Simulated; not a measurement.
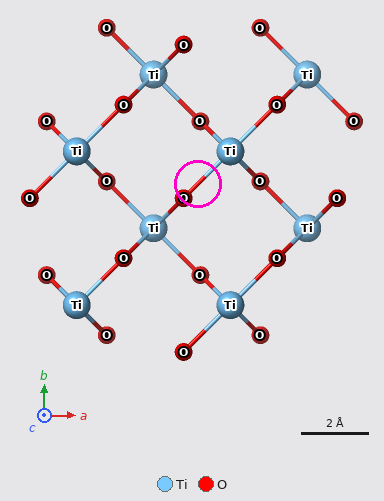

Perfect TiO₂. A ball-and-stick model of the atoms within 5.4 Å of one point, in a slice 4.2 Å thick across the line of sight, seen along the c axis.

Theory: DFT, PBEsol, PAW, plane waves. (plane-wave cutoff 420 eV; k-point mesh 1 × 1 × 1; mesh shifted by (0.25, 0.25, 0.25); collinear spin) Fermi-Dirac smearing of 0.01 eV. A uniform background neutralises the charged cell. The axes drawn are those of the host's conventional cell.

An extra oxygen atom is put between the host's atoms (an interstitial) at the ringed place, in charge state +1. The supercell has 72 sites, and the atoms are relaxed at the host's cell.

> Predict the relaxed surroundings of the defect.

The O atom starts with 1 O at 1.29 Å around its place and ends with 1 O at 1.34 Å. Of the host's atoms, an oxygen atom moves furthest from its site, by 0.67 Å. The O atom itself moves 1.07 Å from where it was put. The cell's net moment is 1.00 μB.

The relaxed defect, seen from the same direction:

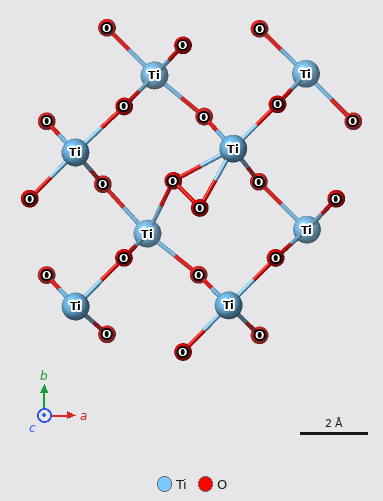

Limits of the set-up: the cell is charged, on a uniform background, and energies carry no finite-size correction.

The PBEsol relaxation behind this (73 atoms in its input) took 70 s of wall time on one NVIDIA H100 GPU, with 4 threads of AMD EPYC 7R13. Launch command: `dft run in.yaml --threads 4 --pin off --max-ram 42750MiB --runs-dir r --events-out ev --progress --plain --backend cuda --devices 0, --max-vram 37GiB`. The machine was shared with other jobs. The program was a development build.
